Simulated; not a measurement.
# CH4AlFOSi: single point in a Gaussian basis, by script

The task is a single point in a Gaussian basis, for CH4AlFOSi. SMILES: [F][Al]1[O]C[SiH2]1.

All numbers are computed with the Python package of the program. Level of theory: r2SCAN0/6-31G.

**1. The structure**

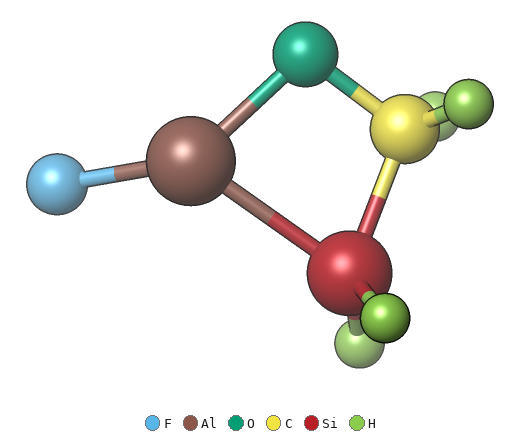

The structure that the script starts from, seen from a chosen angle (fluorine blue, aluminium brown, oxygen teal, carbon yellow, silicon red, hydrogen green).

The script holds or builds the structure itself.

**2. The code**

Input file energy.py:

```python
"""Electronic structure of the CH4AlFOSi molecule."""

import sys

import dft as az
import numpy as np
import pandas as pd

params = {
    "basis": "6-31G",
    "xc": "r2scan0",
}

geometry = (
    az.Crystal.molecule()
    .atom("F", (-1.8521, -2.5726, 0.7655))
    .atom("Al", (-0.7697, -1.1458, 0.9479))
    .atom("O", (-1.0482, 0.6985, 0.9641))
    .atom("C", (-0.0281, 1.1318, -0.0103))
    .atom("Si", (0.8735, -0.4069, -0.4849))
    .atom("H", (-0.6505, 1.5291, -0.8905))
    .atom("H", (0.5969, 1.9027, 0.4124))
    .atom("H", (2.2595, -0.4043, 0.1097))
    .atom("H", (0.7072, -0.7787, -1.831))
)

model = (
    geometry.calculation()
    .basis(gaussian=params["basis"])
    .functional(params["xc"])
    .scf(lower_state_search="light")
    .forces()
)
try:
    r = model.run(threads=1, pin="off").report
except az.DftError as error:
    sys.exit(f"{type(error).__name__}: {error}")

for key in ("converged", "free_energy_ev", "reference_energy_ev", "n_frozen", "n_occupied", "n_virtual"):
    print(f"{key:22s} {r[key]}")

symbols = [site.symbol for site in geometry.cartesian_sites]
forces = np.array(r["forces_ev_ang"])
print("largest force", round(float(np.linalg.norm(forces, axis=1).max()), 4), "eV/A, rms", round(float(np.sqrt((forces ** 2).mean())), 4))

charges = r["charge_distribution"]
table = pd.DataFrame({"atom": symbols, "mulliken": charges["mulliken_charges_e"], "lowdin": charges["lowdin_charges_e"]})
print(table.round(3).to_string())
print("dipole (e A):", np.round(charges["dipole_moment_e_ang"], 4) + 0.0)
```

**3. Launch**

Started as:

```console
> python energy.py
```

Standard output:

```text
converged              True
free_energy_ev         -20332.7554647239
reference_energy_ev    -20332.7554647239
n_frozen               0
n_occupied             [27, 27]
n_virtual              [34, 34]
largest force 2.9703 eV/A, rms 1.1693
  atom  mulliken  lowdin
0    F    -0.518  -0.376
1   Al     1.116   0.687
2    O    -0.715  -0.438
3    C    -0.396  -0.291
4   Si     0.231   0.250
5    H     0.212   0.150
6    H     0.215   0.132
7    H    -0.078  -0.059
8    H    -0.067  -0.055
dipole (e A): [ 0.6085  0.0766 -0.0331]
```

Wall time 3.9 s (1 thread of Intel Xeon 6975P-C (Granite Rapids), shared host); peak memory 0.27 GiB.

Lines on the test bed's own set-up are left out of the output.

**4. Size and end state of the run**

The report of the run holds:

| item | value |
| --- | --- |
| SCF cycles in all | 18 |
| orbitals | 61 |
| total energy (eV) | -20332.75546 |

**5. Again, from the shell**

The engine's input of that run, saved to a file, gives the whole log.

Input file input.yaml:

```yaml
crystal:
  periodic: [false, false, false]
  atoms:
    - { symbol: F, position_ang: [-1.8521, -2.5726, 0.7655] }
    - { symbol: Al, position_ang: [-0.7697, -1.1458, 0.9479] }
    - { symbol: O, position_ang: [-1.0482, 0.6985, 0.9641] }
    - { symbol: C, position_ang: [-0.0281, 1.1318, -0.0103] }
    - { symbol: Si, position_ang: [0.8735, -0.4069, -0.4849] }
    - { symbol: H, position_ang: [-0.6505, 1.5291, -0.8905] }
    - { symbol: H, position_ang: [0.5969, 1.9027, 0.4124] }
    - { symbol: H, position_ang: [2.2595, -0.4043, 0.1097] }
    - { symbol: H, position_ang: [0.7072, -0.7787, -1.831] }
basis:
  gaussian: { orbitals: "6-31G" }
hamiltonian:
  xc: r2scan0
scf:
  lower_state_search: light
output:
  forces: true
```

Started as:

```console
> dft run input.yaml --threads 1 --pin off --max-ram 4096MiB --backend cpu --events-out ev --progress --plain --runs-dir out
```

Standard output (excerpt; [...] marks lines left out):

```text
Warning: RAYON_NUM_THREADS=1 ignored (pool sized by the plan → 1); use --threads N
[...]
Functional definition: r2SCAN0
[...]
686 factors; integrals over basis functions are off by at most 1.9e-4 eV
[...]
mean field -20332.75545314 eV, -747.2149808664 hartree, gradient 4.5e-5 eV, S^2 0.000000; 0 other end points of the search recorded, 0 dependent functions left out
[...]
reference -20332.75546472 eV, -747.2149812919 hartree; 27, 27 occupied and 34, 34 virtual orbitals, 686 factors
Total energy: -20332.75546472 eV, -747.2149812919 hartree
Atom 0 at    -1.852100    -2.572600     0.765500 Å, force     1.034378     1.835583     0.744942 eV/Å
Atom 1 at    -0.769700    -1.145800     0.947900 Å, force    -2.221449    -0.604033    -0.377022 eV/Å
Atom 2 at    -1.048200     0.698500     0.964100 Å, force    -0.302754    -1.479195     0.821687 eV/Å
Atom 3 at    -0.028100     1.131800    -0.010300 Å, force    -2.395340     1.404851    -1.054132 eV/Å
Atom 4 at     0.873500    -0.406900    -0.484900 Å, force     2.470235    -0.695946     0.985945 eV/Å
Atom 5 at    -0.650500     1.529100    -0.890500 Å, force     1.265434    -0.209692     1.140055 eV/Å
Atom 6 at     0.596900     1.902700     0.412400 Å, force     0.000475     0.371449     0.096524 eV/Å
Atom 7 at     2.259500    -0.404300     0.109700 Å, force    -0.000399    -0.070571    -0.494560 eV/Å
Atom 8 at     0.707200    -0.778700    -1.831000 Å, force     0.149421    -0.552446    -1.863439 eV/Å
Dipole moment:     0.608492     0.076556    -0.033085 e Å
```

Run time: 3.7 s. Hardware: 1 thread of Intel Xeon 6975P-C (Granite Rapids), shared host; peak memory 0.16 GiB.

Script and command line differ by 0.000 meV in the energy.

**6. Outcome**

| quantity | value |
| --- | --- |
| total energy | -20332.7555 eV |
| largest force | 2.970 eV/Å |
| dipole moment | 2.95 D |

In words: Forces reach 2.97 eV/Å, so the atoms aren't at rest. Notes:
- The geometry is a force-field or estimated start, not a minimum of this method, and the basis set is short of its limit.
- The Löwdin charges here are taken after orthogonalising the functions within each atom; they differ from plain Löwdin charges, and their signs can be unphysical.
